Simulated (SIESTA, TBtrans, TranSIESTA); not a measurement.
**Green-function transport: Mo chain with one bond drawn out by 1.4 Å**

Wanted: T(E) and the current-voltage curve of Mo chain with one bond drawn out by 1.4 Å. The current runs along the third cell vector; the first and last atoms are layers of the leads.

Method: PBE, numerical atomic orbitals (DZP), PseudoDojo norm-conserving files converted to PSML; Green functions with half-infinite leads, in the first sound run; inputs show where later runs differ, in SIESTA 5.4.2, TranSIESTA 5.4.2 and TBtrans 5.4.2.

**1. Set-up**

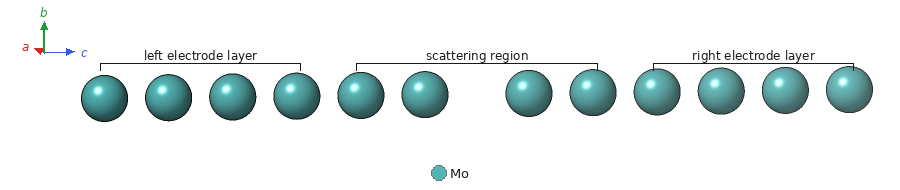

The cell as given, from the side, with the c axis across the page (molybdenum teal).

The cell holds 12 atoms: 12 Mo. Cell: a = 9.000 Å, b = 9.000 Å, c = 28.400 Å, α = 90.0°, β = 90.0°, γ = 90.0°. Regions: left electrode layer, 4 atoms (4 Mo); scattering region, 4 atoms (4 Mo); right electrode layer, 4 atoms (4 Mo). Vacuum lies along a and b. The structure's axis is c.

Coordinates:

```
Mo
1.0
     9.00000    0.00000    0.00000
     0.00000    9.00000    0.00000
     0.00000    0.00000   28.40000
Mo
12
Cartesian
  4.5000 4.5000 1.1250
  4.5000 4.5000 3.3750
  4.5000 4.5000 5.6250
  4.5000 4.5000 7.8750
  4.5000 4.5000 10.1250
  4.5000 4.5000 12.3750
  4.5000 4.5000 16.0250
  4.5000 4.5000 18.2750
  4.5000 4.5000 20.5250
  4.5000 4.5000 22.7750
  4.5000 4.5000 25.0250
  4.5000 4.5000 27.2750
```

**2. One principal layer of the lead**

First the electrode alone: a periodic run of one principal layer, saved for the self-energies. Its Fermi level is the reference for all that follows.

The input, ELEC.fdf:

```
SystemLabel ELEC
NumberOfAtoms 4
NumberOfSpecies 1
%block ChemicalSpeciesLabel
  1 42 Mo
%endblock ChemicalSpeciesLabel
LatticeConstant 1.0 Ang
%block LatticeVectors
  9.000000 0.000000 0.000000
  0.000000 9.000000 0.000000
  0.000000 0.000000 9.000000
%endblock LatticeVectors
AtomicCoordinatesFormat Ang
%block AtomicCoordinatesAndAtomicSpecies
  4.500000 4.500000 1.125000 1
  4.500000 4.500000 3.375000 1
  4.500000 4.500000 5.625000 1
  4.500000 4.500000 7.875000 1
%endblock AtomicCoordinatesAndAtomicSpecies
XC.Functional GGA
XC.Authors PBE
PAO.BasisSize DZP
PAO.EnergyShift 0.01 Ry
PAO.SplitNorm 0.15
Mesh.Cutoff 300 Ry
ElectronicTemperature 300 K
Spin non-polarized
MaxSCFIterations 200
SCF.MustConverge true
SCF.DM.Tolerance 0.0001
SCF.H.Tolerance 0.001 eV
SCF.Mixer.Method Pulay
SCF.Mixer.Weight 0.1
SCF.Mixer.History 10
WriteMullikenPop 1
%block kgrid.MonkhorstPack
  1 0 0 0.0
  0 1 0 0.0
  0 0 34 0.0
%endblock kgrid.MonkhorstPack
Diag.ParallelOverK true
TS.HS.Save true
TS.DE.Save true
```

On the command line:

```console
$ OMP_NUM_THREADS=1 mpirun -n 4 siesta ELEC.fdf > main.lead.out
```

The program printed:

```text
[set-up: chosen lines alone; mixer, timer, moment and ruler lines and repeats of a warning are left out throughout]
                           *  WELCOME TO SIESTA  *
reinit: Reading from file ELEC.fdf
reinit: System Label: ELEC
Semicore shell(s) with  8 electrons included in the valence for Mo
%block PAO.Basis                 # Define Basis set
# WARNING: This information might be incomplete!
Mo                    5                    # Species label, number of l-shells
 n=4   0   1                         # n, l, Nzeta
   2.931
   1.000
 n=5   0   2                         # n, l, Nzeta
   7.780      5.825
   1.000      1.000
 n=4   1   1                         # n, l, Nzeta
   3.346
   1.000
 n=5   1   1                         # n, l, Nzeta
   7.780
   1.000
 n=4   2   2                         # n, l, Nzeta
   5.681      3.889
   1.000      1.000
%endblock PAO.Basis
siesta: System type = chain
initatomlists: Number of atoms, orbitals, and projectors:      4    76    72
redata: Spin configuration                          = none
redata: Mesh Cutoff                                 =   300.0000 Ry
redata: Max. number of SCF Iter                     =      200
Total number of electrons:    56.000000
siesta: k-grid: Number of k-points = 18
Attempting to read DM from file... Failed...
InitMesh: MESH = 96 x 96 x 96 = 884736
InitMesh: Mesh cutoff (required, used) =   300.000   314.456 Ry
[...]
iscf     Eharris(eV)        E_KS(eV)     FreeEng(eV)     dDmax    Ef(eV) dHmax(eV)
   scf:    1    -7600.728008    -7619.610840    -7619.629883  0.839537 -2.017668  9.267380
   scf:    2    -7624.669607    -7622.275356    -7622.293503  0.173316 -2.510115  6.724545
   scf:    3    -7626.731700    -7625.226093    -7625.243351  0.362277 -3.785747  0.640110
   scf:    4    -7625.172641    -7625.244620    -7625.263783  0.071348 -4.065651  0.937207
   scf:    5    -7625.098056    -7625.235487    -7625.253641  0.110228 -3.562351  1.003267
   scf:    6    -7625.212891    -7625.224353    -7625.241932  0.003960 -3.564610  1.085179
   scf:    7    -7625.322371    -7625.294585    -7625.314838  0.052976 -3.785760  0.016452
   scf:    8    -7625.294573    -7625.294579    -7625.314830  0.000186 -3.786565  0.019904
   scf:    9    -7625.294652    -7625.294625    -7625.314859  0.001276 -3.782254  0.001781
mix: Pulay -- inversion failed, > SVD [rank/size] 4 / 8
   scf:   10    -7625.294627    -7625.294626    -7625.314859  0.000100 -3.782684  0.000133
   scf:   11    -7625.294626    -7625.294626    -7625.314859  0.000002 -3.782678  0.000154
SCF Convergence by DM+H criterion
max |DM_out - DM_in|         :     0.0000016437
max |H_out - H_in|      (eV) :     0.0001540158
SCF cycle converged after 11 iterations
[...]
siesta: E_KS(eV) =            -7625.2946
[...]
Max    0.000001    constrained
[...]
siesta: Final energy (eV):
siesta:  Band Struct. =   -1571.468721
siesta:       Kinetic =    2463.311335
siesta:       Hartree =    6010.514541
siesta:         Edftu =       0.000000
siesta:       Eso     =       0.000000
siesta:    Ext. field =       0.000000
siesta:         Exch. =   -1034.642102
siesta:         Corr. =     -80.199351
siesta:     Bulk bias =       0.000000
siesta:   Exch.-corr. =   -1114.841453
siesta:  Ion-electron =  -14901.975932
siesta:       Ion-ion =     -82.303117
siesta:       Ekinion =       0.000000
siesta: D3 dispersion =       0.000000
siesta:         Total =   -7625.294626
siesta:         Fermi =      -3.782678
[...]
WARNING: BASIS_ENTHALPY and BASIS_HARRIS_ENTHALPY files are deprecated. They will be removed in future releases.
[...]
Mulliken Atomic Populations:
Atom #   charge [q] valence [e]  Species
     1     0.000001   13.999999  Mo
     2    -0.000001   14.000001  Mo
     3     0.000001   13.999999  Mo
     4    -0.000001   14.000001  Mo
--------------------
 Total    -0.000000
[...]
Job completed
Job completed
```

Wall time 4.8 s (4 MPI ranks of Arm Neoverse V1, shared host); peak memory 0.75 GiB.

This step gave:

```
free energy                                    : -7625.3149 eV
Fermi energy                                   : -3.783 eV
orbitals                                       : 76
largest coupling past the next principal layer : 0 eV
```

SIESTA lists orbital radii in bohr. The longest on the lead's atoms, 7.78 bohr, is 4.12 Å, so two such orbitals overlap up to 8.23 Å; the nearest atoms of layers two apart are 11.25 Å apart. The projectors of the pseudopotentials let the Hamiltonian reach a little farther than the overlap.

A principal layer may touch only the next one. The stored Hamiltonian has no element past the next layer.

**3. Self-consistent junction, 0 V, case first run**

This step: PBE, numerical atomic orbitals (DZP), PseudoDojo norm-conserving files converted to PSML; open system by non-equilibrium Green functions (TranSIESTA 5.4.2).

The scattering region is made self-consistent with the leads attached; the density comes from a contour in the complex plane, and the charge is free to flow in or out.

The input, DEV.fdf:

```
SystemLabel DEV
NumberOfAtoms 12
NumberOfSpecies 1
%block ChemicalSpeciesLabel
  1 42 Mo
%endblock ChemicalSpeciesLabel
LatticeConstant 1.0 Ang
%block LatticeVectors
  9.000000 0.000000 0.000000
  0.000000 9.000000 0.000000
  0.000000 0.000000 28.400000
%endblock LatticeVectors
AtomicCoordinatesFormat Ang
%block AtomicCoordinatesAndAtomicSpecies
  4.500000 4.500000 1.125000 1
  4.500000 4.500000 3.375000 1
  4.500000 4.500000 5.625000 1
  4.500000 4.500000 7.875000 1
  4.500000 4.500000 10.125000 1
  4.500000 4.500000 12.375000 1
  4.500000 4.500000 16.025000 1
  4.500000 4.500000 18.275000 1
  4.500000 4.500000 20.525000 1
  4.500000 4.500000 22.775000 1
  4.500000 4.500000 25.025000 1
  4.500000 4.500000 27.275000 1
%endblock AtomicCoordinatesAndAtomicSpecies
XC.Functional GGA
XC.Authors PBE
PAO.BasisSize DZP
PAO.EnergyShift 0.01 Ry
PAO.SplitNorm 0.15
Mesh.Cutoff 300 Ry
ElectronicTemperature 300 K
Spin non-polarized
MaxSCFIterations 200
SCF.MustConverge true
SCF.DM.Tolerance 0.002
SCF.H.Tolerance 0.03 eV
TS.SCF.DM.Tolerance 0.0001
TS.SCF.H.Tolerance 2.205e-04 Ry
SCF.Mixer.Method Pulay
SCF.Mixer.Weight 0.1
SCF.Mixer.History 10
WriteMullikenPop 1
%block kgrid.MonkhorstPack
  1 0 0 0.0
  0 1 0 0.0
  0 0 6 0.0
%endblock kgrid.MonkhorstPack
%block TS.Elecs
  Left
  Right
%endblock TS.Elecs
%block TS.Elec.Left
  HS ELEC.TSHS
  DM-init bulk
  chemical-potential Left
  semi-inf-direction -A3
  electrode-position 1
  bulk true
  Eta 0.0001 eV
  Out-of-core true
  tbt.Out-of-core false
%endblock TS.Elec.Left
%block TS.Elec.Right
  HS ELEC.TSHS
  DM-init bulk
  chemical-potential Right
  semi-inf-direction +A3
  electrode-position end -1
  bulk true
  Eta 0.0001 eV
  Out-of-core true
  tbt.Out-of-core false
%endblock TS.Elec.Right
%block TS.ChemPots
  Left
  Right
%endblock TS.ChemPots
%block TS.ChemPot.Left
  mu V/2
  contour.eq
    begin
      C-Left
      T-Left
    end
%endblock TS.ChemPot.Left
%block TS.Contour.C-Left
  part circle
  from -80.0 eV + V/2 to -10 kT + V/2
  points 40
  method g-legendre
%endblock TS.Contour.C-Left
%block TS.Contour.T-Left
  part tail
  from prev to inf
  points 10
  method g-fermi
%endblock TS.Contour.T-Left
%block TS.ChemPot.Right
  mu -V/2
  contour.eq
    begin
      C-Right
      T-Right
    end
%endblock TS.ChemPot.Right
%block TS.Contour.C-Right
  part circle
  from -80.0 eV - V/2 to -10 kT - V/2
  points 40
  method g-legendre
%endblock TS.Contour.C-Right
%block TS.Contour.T-Right
  part tail
  from prev to inf
  points 10
  method g-fermi
%endblock TS.Contour.T-Right
TS.Elecs.Neglect.Principal true
TS.Contours.Eq.Pole 2.5 eV
%block TS.Contours.nEq
  neq
%endblock TS.Contours.nEq
%block TS.Contour.nEq.neq
  part line
  from -|V|/2 - 5 kT to |V|/2 + 5 kT
  delta 0.02 eV
  method mid-rule
%endblock TS.Contour.nEq.neq
SaveElectrostaticPotential true
DM.UseSaveDM true
SolutionMethod transiesta
TS.Voltage 0 eV
TS.SCF.dQ.Converge false
TS.Contours.nEq.Eta 0.005 eV
```

On the command line:

```console
$ OMP_NUM_THREADS=1 mpirun -n 4 siesta DEV.fdf > main.scf0.out
```

The program printed:

```text
[set-up: chosen lines alone; mixer, timer, moment and ruler lines and repeats of a warning are left out throughout]
                           *  WELCOME TO SIESTA  *
reinit: Reading from file DEV.fdf
reinit: System Label: DEV
Semicore shell(s) with  8 electrons included in the valence for Mo
# WARNING: This information might be incomplete!
siesta: System type = chain
initatomlists: Number of atoms, orbitals, and projectors:     12   228   216
redata: Spin configuration                          = none
redata: Mesh Cutoff                                 =   300.0000 Ry
redata: Max. number of SCF Iter                     =      200
Total number of electrons:   168.000000
siesta: k-grid: Number of k-points = 4
ts: Voltage                                         =    0.0000 Volts
ts: Electronic temperature                          =  300.000000 K
ts: Solution method                                 =    BTD
ts:           >> Electrodes <<
ts: >> Left
ts:   Semi-infinite direction for electrode         = negative wrt. E3
ts:   Chemical shift                                =    0.000000 eV
ts:   Electronic temperature                        =  300.000000 K
ts:   Bulk H, S in electrode region                 =    T
ts: >> Right
ts:   Semi-infinite direction for electrode         = positive wrt. E3
ts:   Chemical shift                                =    0.000000 eV
ts:   Electronic temperature                        =  300.000000 K
ts:   Bulk H, S in electrode region                 =    T
ts:            >> Residual contour <<
ts:    Number of poles                              =   16
ts:          >> Equilibrium contour <<
 Left principal cell is perfect!
 Right principal cell is perfect!
Attempting to read DM, EDM from TSDE file... Failed...
Attempting to read DM from file... Failed...
transiesta: Initialization run using siesta
InitMesh: MESH = 96 x 96 x 300 = 2764800
InitMesh: Mesh cutoff (required, used) =   300.000   308.395 Ry
[...]
iscf     Eharris(eV)        E_KS(eV)     FreeEng(eV)     dDmax    Ef(eV) dHmax(eV)
   scf:    1   -22741.007867   -22835.642830   -22835.768830  1.000785 -1.893652 34.351900
   scf:    2   -21552.211414   -22476.669043   -22476.776920  1.699953 -2.911268106.856530
   scf:    3   -22602.796135   -22833.835427   -22833.897445  1.310513 -2.353943 32.928479
   scf:    4   -22806.434986   -22824.474361   -22824.536817  0.313483 -2.454646 42.099054
   scf:    5   -22865.156636   -22861.307414   -22861.327139  0.393411 -3.279385 18.655753
   scf:    6   -22852.864405   -22866.577442   -22866.641972  0.243852 -3.912755 14.281591
   scf:    7   -22866.616753   -22873.130514   -22873.194795  0.305461 -3.912720  4.111048
   scf:    8   -22871.880502   -22873.829414   -22873.894275  0.140360 -3.937909  3.616507
   scf:    9   -22870.235168   -22872.814956   -22872.892328  0.123490 -3.919581  4.308991
   scf:   10   -22873.222952   -22874.188735   -22874.264531  0.134767 -3.921174  2.134437
   scf:   11   -22870.727965   -22872.845802   -22872.925089  0.059620 -3.912328  6.385610
   scf:   12   -22874.058607   -22874.342356   -22874.421375  0.084966 -3.917299  1.117708
   scf:   13   -22873.764804   -22874.228283   -22874.307650  0.034513 -3.897560  1.960015
   scf:   14   -22874.408267   -22874.330342   -22874.409685  0.006806 -3.898947  1.178618
   scf:   15   -22874.411070   -22874.379812   -22874.459125  0.006614 -3.900065  0.540198
   scf:   16   -22874.376543   -22874.390424   -22874.469688  0.007648 -3.899374  0.215035
   scf:   17   -22874.393363   -22874.392394   -22874.471660  0.002063 -3.896418  0.106141
   scf:   18   -22874.392724   -22874.392649   -22874.471910  0.001334 -3.896279  0.050017
   scf:   19   -22874.392657   -22874.392665   -22874.471932  0.000692 -3.895606  0.036881
   scf:   20   -22874.392703   -22874.392699   -22874.471968  0.000515 -3.894209  0.006374
SCF Convergence by DM+H criterion
max |DM_out - DM_in|         :     0.0005145343
max |H_out - H_in|      (eV) :     0.0063740834
SCF cycle converged after 20 iterations
[...]
*  WELCOME TO TRANSIESTA  *
[...]
transiesta: Initializing bulk DM in electrodes.
[...]
transiesta: Charge distribution, target =    168.00000
Total charge                  [Q]  :    167.90538
Device                        [D]  :     55.01809
Left                          [E1] :    54.93169
Left                 / device [C1] :     0.97781
Right                         [E2] :    54.93169
Right                / device [C2] :     0.97780
Other                         [O]  :      1.06831
Excess charge                [dQ]  : -9.46172E-02
ts-q:         D        E1        C1        E2        C2         dQ
ts-q:    55.288    54.932     1.035    54.932     1.038  0.293E+00
[...]
iscf     Eharris(eV)        E_KS(eV)     FreeEng(eV)     dDmax    Ef(eV) dHmax(eV)
ts-scf:    1   -29627.000823   -29624.686301   -29624.686301  0.049846 -3.894209  1.712265
ts-q:    53.586    54.932     0.948    54.932     0.945 -0.159E+01
ts-scf:    2   -29577.066523   -29607.960198   -29607.960198  0.207013 -3.894209 14.139808
ts-q:    55.205    54.932     1.017    54.932     1.016  0.170E+00
ts-scf:    3   -29631.094118   -29623.740594   -29623.740594  0.243915 -3.894209  2.768993
ts-q:    55.051    54.932     1.024    54.932     1.025  0.319E-01
ts-scf:    4   -29624.511324   -29624.260361   -29624.260361  0.049425 -3.894209  0.219185
ts-q:    54.978    54.932     1.028    54.932     1.025 -0.379E-01
ts-scf:    5   -29626.620475   -29625.455458   -29625.455458  0.014559 -3.894209  0.541510
ts-q:    54.978    54.932     1.027    54.932     1.026 -0.373E-01
ts-scf:    6   -29625.945832   -29625.701704   -29625.701704  0.005003 -3.894209  0.352537
ts-q:    55.047    54.932     1.027    54.932     1.029  0.351E-01
ts-scf:    7   -29627.278535   -29626.492495   -29626.492495  0.008859 -3.894209  0.285860
ts-q:    55.047    54.932     1.028    54.932     1.028  0.345E-01
ts-scf:    8   -29626.725712   -29626.609350   -29626.609350  0.002258 -3.894209  0.241861
ts-q:    54.975    54.932     1.026    54.932     1.025 -0.430E-01
ts-scf:    9   -29625.899213   -29626.269796   -29626.269796  0.007269 -3.894209  0.299026
ts-q:    55.022    54.932     1.029    54.932     1.029  0.108E-01
ts-scf:   10   -29626.699395   -29626.482541   -29626.482541  0.004586 -3.894209  0.047100
ts-q:    55.007    54.932     1.026    54.932     1.025 -0.109E-01
ts-scf:   11   -29626.098219   -29626.292762   -29626.292762  0.002080 -3.894209  0.076776
ts-q:    55.017    54.932     1.028    54.932     1.028  0.385E-02
ts-scf:   12   -29626.480965   -29626.385746   -29626.385746  0.001890 -3.894209  0.005163
ts-q:    55.016    54.932     1.028    54.932     1.028  0.394E-02
ts-scf:   13   -29626.388678   -29626.387205   -29626.387205  0.000241 -3.894209  0.003568
ts-q:    55.016    54.932     1.028    54.932     1.028  0.357E-02
ts-scf:   14   -29626.371608   -29626.379438   -29626.379438  0.000100 -3.894209  0.000383
ts-q:    55.016    54.932     1.028    54.932     1.028  0.355E-02
ts-scf:   15   -29626.378151   -29626.378796   -29626.378796  0.000010 -3.894209  0.000215
SCF Convergence by DM+H criterion
max |DM_out - DM_in|         :     0.0000095237
max |H_out - H_in|      (eV) :     0.0002154942
     Q(TS) - Q(dev)          :     0.0035506166
SCF cycle converged after 15 iterations
[...]
siesta: E_KS(eV) =           -22877.0891
[...]
Max    4.710454    constrained
[...]
Max    4.710454    constrained
[...]
transiesta: Charge distribution, target =    168.00000
Total charge                  [Q]  :    168.00355
Device                        [D]  :     55.01600
Left                          [E1] :    54.93169
Left                 / device [C1] :     1.02793
Right                         [E2] :    54.93169
Right                / device [C2] :     1.02794
Other                         [O]  :      1.06831
Excess charge                [dQ]  :  3.55062E-03
[...]
siesta: Final energy (eV):
siesta:  Band Struct. =   -4731.867487
siesta:       Kinetic =    7375.915865
siesta:       Hartree =   17775.312233
siesta:         Edftu =       0.000000
siesta:       Eso     =       0.000000
siesta:    Ext. field =       0.000000
siesta:         Exch. =   -3100.002515
siesta:         Corr. =    -239.771377
siesta:     Bulk bias =       0.000000
siesta:   Exch.-corr. =   -3339.773892
siesta:  Ion-electron =  -44203.335434
siesta:       Ion-ion =    -485.207909
siesta:       Ekinion =       0.000000
siesta: D3 dispersion =       0.000000
siesta:         Total =  -22877.089137
ts:         E-dN  =       0.000000
ts:     Band Stru =   -1588.526263
ts:       Kinetic =    2461.715639
ts:      Ion-elec =  -46038.424868
ts:         Total =  -29626.378796
siesta:         Fermi =      -3.894209
siesta: Atomic forces (eV/Ang):
siesta:      1    0.000000    0.000000   -0.004021
siesta:      2   -0.000000    0.000000   -0.007323
siesta:      3    0.000000    0.000000    0.182859
siesta:      4   -0.000000    0.000000   -1.104953
siesta:      5    0.000000   -0.000000    4.710445
siesta:      6    0.000000   -0.000000   -3.527794
siesta:      7   -0.000000   -0.000000    3.527787
siesta:      8   -0.000000    0.000000   -4.710454
siesta:      9    0.000000    0.000000    1.104942
siesta:     10   -0.000000   -0.000000   -0.182849
siesta:     11    0.000000   -0.000000    0.007333
siesta:     12   -0.000000    0.000000    0.004028
siesta: ----------------------------------------
siesta:    Tot    0.000000    0.000000   -0.000000
[...]
WARNING: BASIS_ENTHALPY and BASIS_HARRIS_ENTHALPY files are deprecated. They will be removed in future releases.
[...]
Mulliken Atomic Populations:
Atom #   charge [q] valence [e]  Species
     1     0.000001   13.999999  Mo
     2     0.000002   13.999998  Mo
     3    -0.003490   14.003490  Mo
     4     0.023678   13.976322  Mo
     5    -0.125989   14.125989  Mo
     6     0.104024   13.895976  Mo
     7     0.104031   13.895969  Mo
     8    -0.125996   14.125996  Mo
     9     0.023678   13.976322  Mo
    10    -0.003492   14.003492  Mo
    11     0.000003   13.999997  Mo
    12    -0.000001   14.000001  Mo
--------------------
 Total    -0.003551
[...]
dhscf: Vacuum level (max, mean) =   -0.014414   -0.056336 eV
[...]
Job completed
Job completed
```

Elapsed: 35 s, on 4 MPI ranks; peak memory 1.1 GiB.

Numbers from this step:

```yaml
orbitals: 228
excess_charge_of_the_open_region: 0.00355 e
```

The open region is not held to a fixed charge; it ends 0.0036 electron over neutrality, which is small. The largest force on an atom between the electrode layers and over 3 Å from them is 3.5 eV/Å, so this geometry lies far from its minimum at this level.

(Continued in part 2 of 4.)

[Logs are printed without paths, hosts, clocks, repeated set-up lines and the standing remarks that a program may print on its own settings, such as how far it seeks lower states.]

[Hosts, paths, dates, database ids (printed as entryN), source tags and the programs' standing remarks are cut or masked in the printed files.]

[The hand estimate by Mott's formula is printed only where it lies within 25 % of the full integral.]
